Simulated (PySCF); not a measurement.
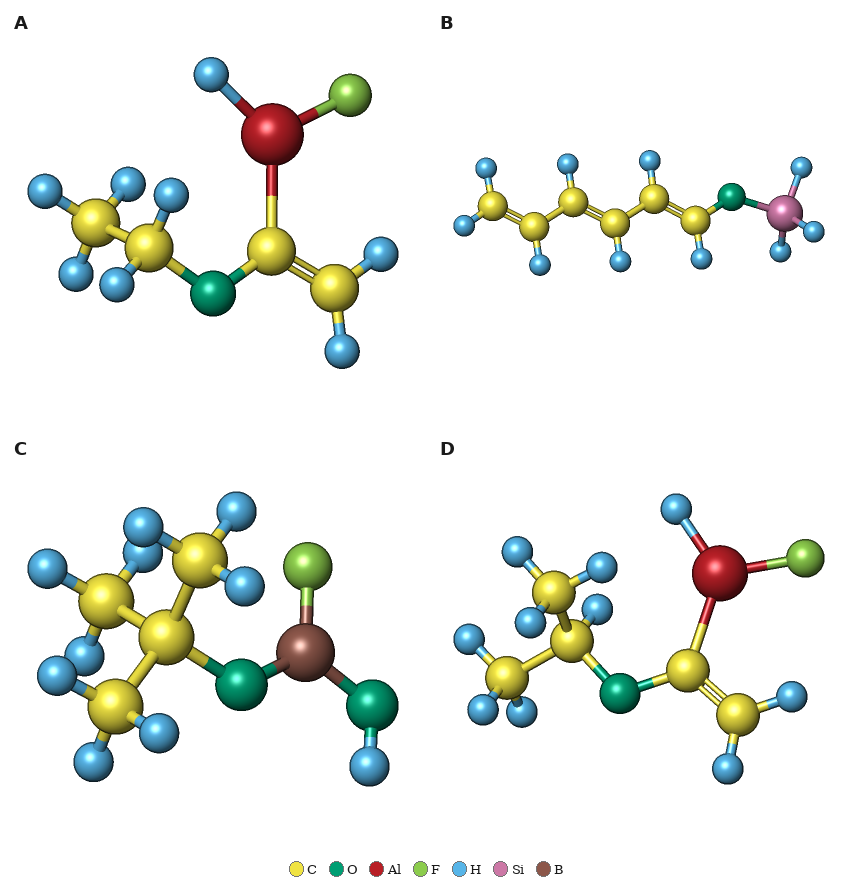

Simulated data, not a measurement (program: PySCF).

```xyz
18
charge 0, multiplicity 1
C     2.0673   -0.9535   -1.7957
C     1.2455   -0.4265   -0.8776
O     0.0284    0.0620   -1.2550
C    -0.7585    0.5504   -0.1866
C    -1.8054    1.4917   -0.7689
C    -1.3930   -0.6053    0.5809
Al    1.9315   -0.4342    0.9945
F     3.4862   -0.9285    1.2243
H     1.8161   -1.0239   -2.8424
H     3.0383   -1.3131   -1.4897
H    -0.0917    1.1105    0.5017
H    -2.4180    1.9109    0.0238
H    -1.3194    2.2991   -1.3098
H    -2.4405    0.9464   -1.4623
H    -1.9868   -0.2318    1.4101
H    -0.6068   -1.2576    0.9755
H    -2.0251   -1.1894   -0.0837
H     1.2233   -0.0009    2.2826
```

Which picture belongs to the input above?

D. The file holds C5H10AlFO, `C=[C](OC(C)C)[AlH][F]`.

Timing: 4 timed runs behind this (inputs of 15 to 18 atoms) took 58 s to 3.3 min of wall time each, on one thread of AMD EPYC or Intel Xeon at 2.5 GHz. The hosts were shared, so the times are rough.
